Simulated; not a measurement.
## Electronic structure of CH6AlF3Si in real space

Input file:

```
crystal:
  periodic: [false, false, false]
  atoms:
    - {symbol: Al, position_ang: [-0.839013, -0.459233, -0.470098]}
    - {symbol: F, position_ang: [0.529681, -0.289868, 0.941969]}
    - {symbol: F, position_ang: [0.407471, -0.514449, -1.589285]}
    - {symbol: F, position_ang: [-1.420185, -1.952364, -0.055850]}
    - {symbol: Si, position_ang: [2.154462, -0.522221, 0.628151]}
    - {symbol: C, position_ang: [-1.941748, 1.119721, -0.329639]}
    - {symbol: H, position_ang: [2.739532, -0.467989, 1.984022]}
    - {symbol: H, position_ang: [2.298097, -1.850181, 0.012695]}
    - {symbol: H, position_ang: [2.597743, 0.605601, -0.206761]}
    - {symbol: H, position_ang: [-1.355172, 2.036594, -0.431896]}
    - {symbol: H, position_ang: [-2.465312, 1.158824, 0.629352]}
    - {symbol: H, position_ang: [-2.705554, 1.135667, -1.112557]}
basis:
  gaussian: {orbitals: def2-TZVPP}
hamiltonian: {xc: pbe0, dispersion: d4}
output: {orbitals: {seedname: orbitals}}
```

Command:

```sh
dft run in.yaml --threads 8 --pin off --events-out ev --progress --plain --max-ram 19148MiB
```

The product side of a reaction path; geometry: PBE0-D4/def2-TZVP.

Method: RKS PBE0-D4/def2-TZVPP.

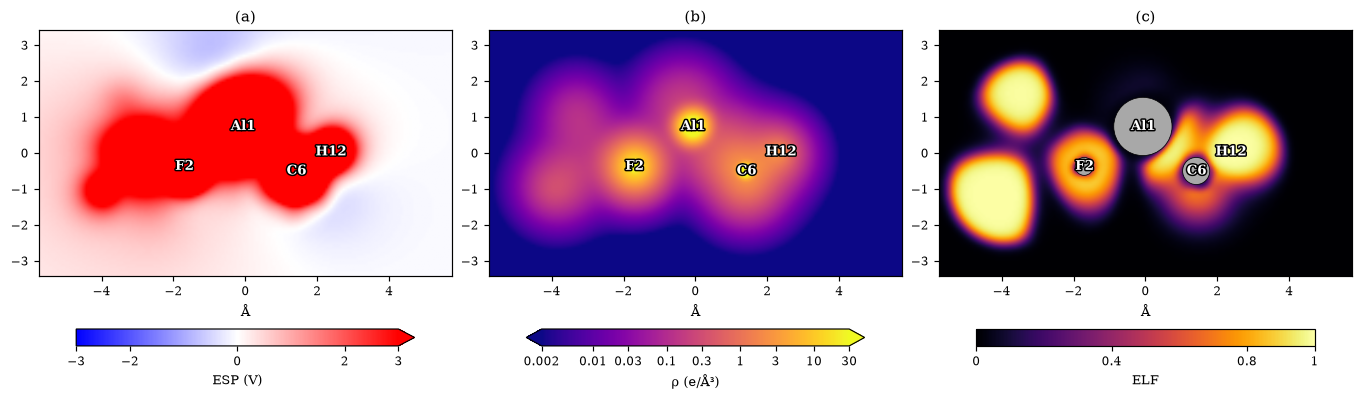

Figure 1. (a) electrostatic potential; (b) total electron density; (c) electron localisation function on the plane of atoms F2, Al1 and C6. Grey discs cover the atomic cores in the ELF map.

### Interpret the plot.

The plane passes through Al, F, C and H nuclei.
C–Al (1.93 Å): the density is about 0.76 e/Å³ at the midpoint; the ELF peaks at about 0.95 between the atoms (a polar covalent bond).
C–H (1.09 Å): ρ at the midpoint is about 1.9 e/Å³; the ELF climbs to about 1 towards the hydrogen, as it does in any bond to H (an ordinary covalent bond to hydrogen).
The ELF also peaks beside F2, away from the bonds: lone-pair regions.
In this plane, outside the dense part of the molecule, the potential is most negative (−0.8 V) near F4, which lies off the plane.

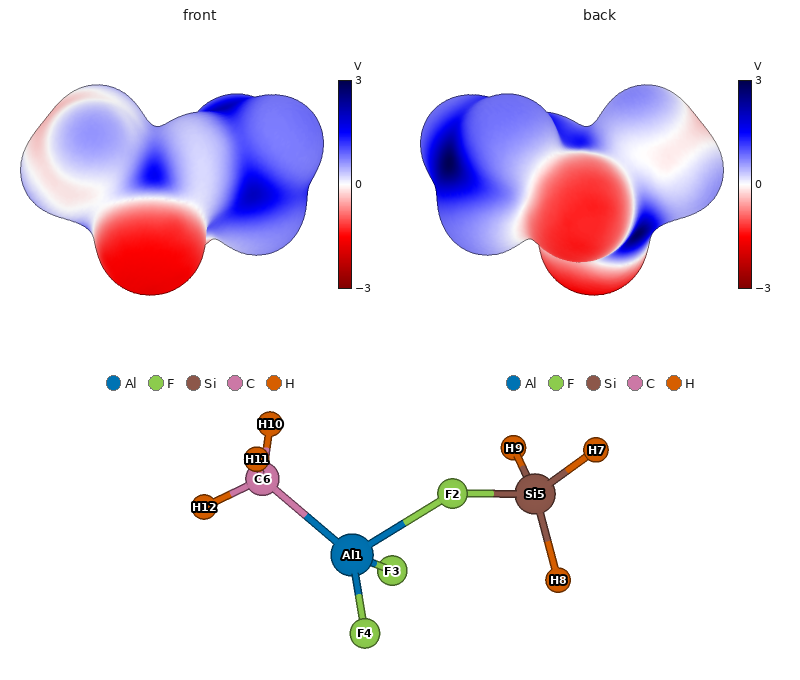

Figure 2. The molecular electrostatic potential painted on the density surface at 0.002 e/bohr³, seen from the front and from behind; red is negative and blue positive. The bare structure is drawn below in the same view.

### Which sites attract a positive test charge, and which a negative one?

A positive charge is drawn to the negative regions and a negative charge to the positive ones. The most negative region (about −1.6 V) lies over F4, the most positive (about +2.7 V) over Al1 and Si5.

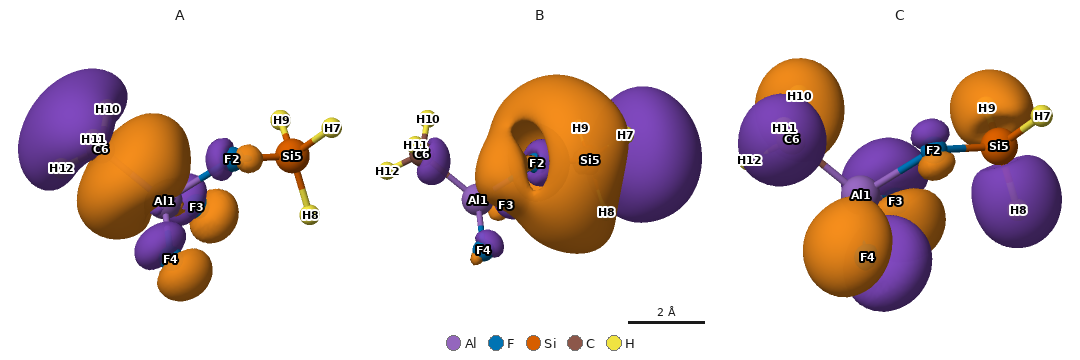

Figure 3. Three frontier orbitals at ±0.06 Å⁻³ᐟ² (orange and purple are the two phases), in no order.

### Order the three orbitals by energy and name them.

C is the HOMO−1 (−10.50 eV). Its weight (Hirshfeld) is mainly on F4 (about 40 %), F3 (about 25 %) and C6 (about 10 %). A is the HOMO (−8.54 eV). It lies mainly on C6 (about 50 %) and Al1 (about 20 %). B is the LUMO (−1.04 eV). By Hirshfeld shares it lies mainly on Si5 (about 60 %), F2 (about 10 %), H7 (about 5 %), H9 (about 5 %) and H8 (about 5 %).

### What is the HOMO–LUMO gap?

7.50 eV between the orbital energies.

Time and hardware: the PBE0-D4/def2-TZVPP run behind this (12 atoms in its input) took 2.7 s on 8 threads of Arm Neoverse V1. The host was shared with other jobs. The program was a development build.
